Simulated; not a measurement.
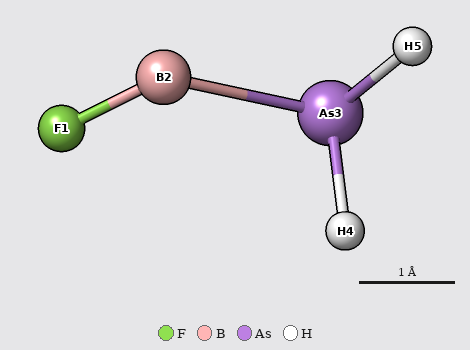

**Figure 1.** The structure as given in the input (ball-and-stick view, seen on its broad side; atoms are numbered from 1 in the order of the input). Bond lengths as drawn: As–B 2.03 Å, As–H 1.50 to 1.52 Å and B–F 1.27 Å.

# Two runs on BAsH$_{2}$F

System: BAsH$_{2}$F, multiplicity 2, SMILES F[B][AsH2].
Method of run A: UKS PBE-D4/def2-TZVPP.

The geometry: displaced from a GFN2-xTB structure. Text and figures count atoms from 1; the logs count them from 0 in places.

## Input, run A
```yaml
crystal:
  periodic: [false, false, false]
  atoms:
    - {symbol: F, position_ang: [0.033200, -1.420000, 1.577100]}
    - {symbol: B, position_ang: [0.579400, -0.518900, 0.864600]}
    - {symbol: As, position_ang: [-0.579500, 0.771900, -0.192500]}
    - {symbol: H, position_ang: [-0.623600, -0.246300, -1.316100]}
    - {symbol: H, position_ang: [0.559000, 1.412400, -0.936300]}
basis:
  gaussian: {orbitals: def2-TZVPP}
magnetization: {spin_polarized: true, initial_magnetization: 1}
hamiltonian: {xc: pbe, dispersion: d4}
output: {forces: true}
```

Hardware: 4 CPU threads, shared host.

## Output (run A)
```
Functional definition: PBE
  parameter kappa = 0.804
  parameter beta = 0.06672455060314922
  exchange = pbe_x(kappa = kappa, mu = beta*pi^2/3)
  correlation = pbe_c(beta = beta)
816 factors; their error is unknown
mean field evaluation 1: about -64252.9647 eV, gradient 2.3e1 eV
mean field evaluation 2: about -64250.6215 eV, gradient 3.7e1 eV
mean field evaluation 4: about -64254.7308 eV, gradient 1.4e0 eV
mean field evaluation 8: about -64254.7449 eV, gradient 5.0e-2 eV
mean field evaluation 16: about -64254.7391 eV, gradient 1.9e-4 eV
mean field -64254.73908640 eV, -2361.3181079988 hartree, gradient 5.6e-5 eV, S^2 0.752781; 0 other end points of the search recorded, 0 dependent functions left out
the calculation of the forces begins
reference -64254.73912360 eV, -2361.3181093659 hartree; 25, 24 occupied and 113, 114 virtual orbitals, 816 factors
Total energy: -64254.82196710 eV, -2361.3211538083 hartree
Atom 0 at     0.033200    -1.420000     1.577100 Å, force    -0.827530    -1.610266     1.175098 eV/Å
Atom 1 at     0.579400    -0.518900     0.864600 Å, force     1.196491     1.223048    -0.817702 eV/Å
Atom 2 at    -0.579500     0.771900    -0.192500 Å, force    -0.582561     0.446493    -0.143122 eV/Å
Atom 3 at    -0.623600    -0.246300    -1.316100 Å, force    -0.255564    -0.394771    -0.177747 eV/Å
Atom 4 at     0.559000     1.412400    -0.936300 Å, force     0.469165     0.335496    -0.036526 eV/Å
Dipole moment:    -0.068770     0.024501    -0.081228 e Å
```

For run B the input was changed thus:
```diff
-hamiltonian: {xc: pbe, dispersion: d4}
+hamiltonian: {xc: {name: CAM-B3LYP}, dispersion: d4}
```

How does run B compare with run A?

The total energies belong to different models, so their difference says nothing on which is more stable or more accurate. The largest force goes from 2.158 to 1.509 eV/Å.

## Output (run B)
```
Functional definition: CAM-B3LYP
  parameter alpha = 0.19
  parameter beta = 0.46
  parameter omega = 0.33/bohr
  parameter ac = 0.81
  exchange = (1 - alpha - beta)*b88_x + beta*b88_x_sr(omega) + alpha*exact_x + beta*exact_x_lr(omega)
  correlation = (1 - ac)*vwn5_c + ac*lyp_c
852 factors; their error is unknown
191 factors; integrals over basis functions are off by at most 1.0e-5 eV
mean field evaluation 1: about -64268.3199 eV, gradient 2.1e1 eV
mean field evaluation 2: about -64267.8301 eV, gradient 2.7e1 eV
mean field evaluation 4: about -64269.6592 eV, gradient 9.2e-1 eV
mean field evaluation 8: about -64269.6699 eV, gradient 5.6e-2 eV
mean field evaluation 16: about -64269.8670 eV, gradient 2.1e-4 eV
mean field -64269.86701905 eV, -2361.8740492696 hartree, gradient 6.4e-5 eV, S^2 0.754392; 0 other end points of the search recorded, 0 dependent functions left out
the calculation of the forces begins
reference -64269.86712667 eV, -2361.8740532246 hartree; 25, 24 occupied and 113, 114 virtual orbitals, 852 factors
Total energy: -64269.93712303 eV, -2361.8766255434 hartree
Atom 0 at     0.033200    -1.420000     1.577100 Å, force    -0.555910    -1.143250     0.812953 eV/Å
Atom 1 at     0.579400    -0.518900     0.864600 Å, force     0.823114     0.864907    -0.509883 eV/Å
Atom 2 at    -0.579500     0.771900    -0.192500 Å, force    -0.174965     0.210839    -0.504678 eV/Å
Atom 3 at    -0.623600    -0.246300    -1.316100 Å, force    -0.306635    -0.191822     0.055183 eV/Å
Atom 4 at     0.559000     1.412400    -0.936300 Å, force     0.214395     0.259327     0.146425 eV/Å
Dipole moment:    -0.041544     0.040539    -0.088482 e Å
```

## The two runs side by side

| quantity | run A | run B |
| --- | --- | --- |
| outcome | converged | converged |
| total energy (hartree) | −2361.321154 | −2361.876626 |
| dipole moment (D) | 0.52 | 0.51 |
| ⟨S²⟩ | 0.753 | 0.754 |
| largest force (eV/Å) | 2.158 | 1.509 |
| basis functions | 138 | 138 |
| wall time (shared host) | 1.5 s | 2.4 s |
